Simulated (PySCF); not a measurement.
**C₄H₉BSSi (SMILES C#CB[SiH2]CSC): density, localisation and related maps**

Input file:

```
{"job": {"kind": "uv", "xc": "B3LYP", "basis": "def2-SVPD", "nstates": 8, "ntriplets": 3}, "charge": 0, "multiplicity": 1}
C      3.289904     1.663441     0.454238
C      2.874810     0.594156     0.072609
B      2.324195    -0.708567    -0.402204
Si     0.413631    -1.088871    -0.174843
C     -0.595099     0.440385    -0.757462
S     -2.374759     0.136150    -0.967321
C     -2.868089    -0.124650     0.755778
H      3.661445     2.590446     0.785073
H      3.061350    -1.470079    -0.903590
H     -0.148731    -2.232506    -0.913617
H      0.031841    -1.326799     1.235165
H     -0.265319     0.765396    -1.743044
H     -0.485538     1.286155    -0.078815
H     -3.951152    -0.188439     0.762680
H     -2.435139    -1.048293     1.127526
H     -2.540949     0.721017     1.354442
```

Command:

```sh
OMP_NUM_THREADS=1 python probes_run.py task.json out
```

Geometry: GFN2-xTB.

Computed with B3LYP/def2-SVPD, SCF density, gas phase (PySCF).

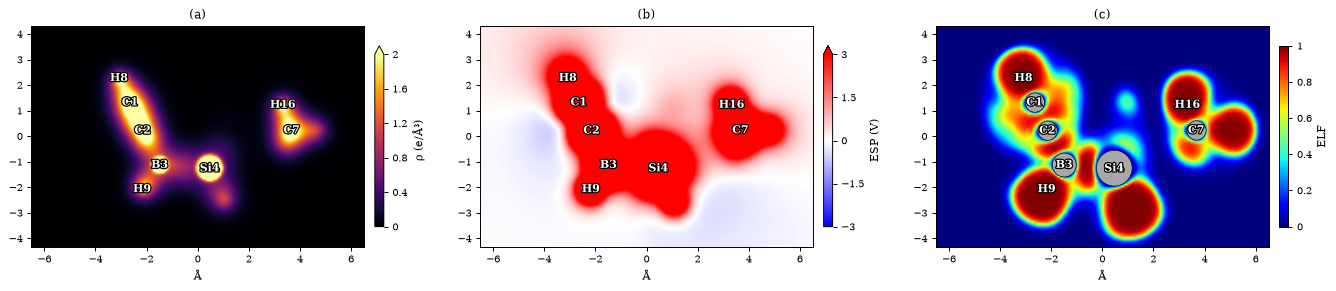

Figure 1. (a) total electron density; (b) molecular electrostatic potential; (c) ELF on the plane of atoms C2, B3 and H9. Grey discs cover the atomic cores in the ELF map.

> What does the map show?

- The plane passes through C, B, Si and H nuclei.
- C–C (1.21 Å): ρ at the midpoint is about 2.7 e/Å³; the ELF peaks at about 0.85 between the atoms (a short, multiple covalent bond).
- C–B (1.49 Å): ρ is about 1.5 e/Å³ halfway; the ELF peaks at about 0.95 between the atoms: a covalent bond.
- Si–B (1.96 Å): the density is about 0.86 e/Å³ at the midpoint; the ELF peaks at about 1 between the atoms (a covalent bond).
- C–H (1.05 Å): ρ is about 2.1 e/Å³ halfway; the ELF climbs to about 1 towards the hydrogen, as it does in any bond to H; a covalent bond by its length.
- B–H (1.17 Å): the density is about 1.3 e/Å³ at the midpoint; the ELF climbs to about 1 towards the hydrogen (a covalent bond by its length).
- In this plane, outside the dense part of the molecule, the potential is most negative (−0.6 V) near C2.

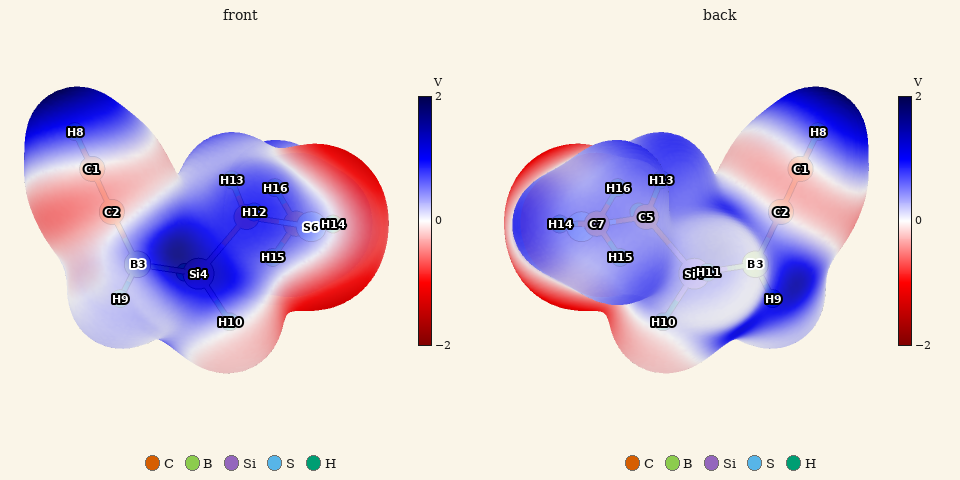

Figure 2. The electrostatic potential painted on the density surface at 0.002 e/bohr³, seen from the front and from behind; the colour scale runs from red (negative) to blue (positive).

> Describe the electrostatic potential map.

The most negative region (about −1.2 V) lies over S6, the most positive (about +1.9 V) over H8.

> What dipole moment does the calculation give?

Its dipole moment is 2.30 D.

The TDDFT B3LYP/def2-SVPD run behind this (16 atoms in its input) took 79 s (wall time) on one thread of Arm Neoverse N1, with a peak memory of 0.89 GiB. The host was shared with other jobs.
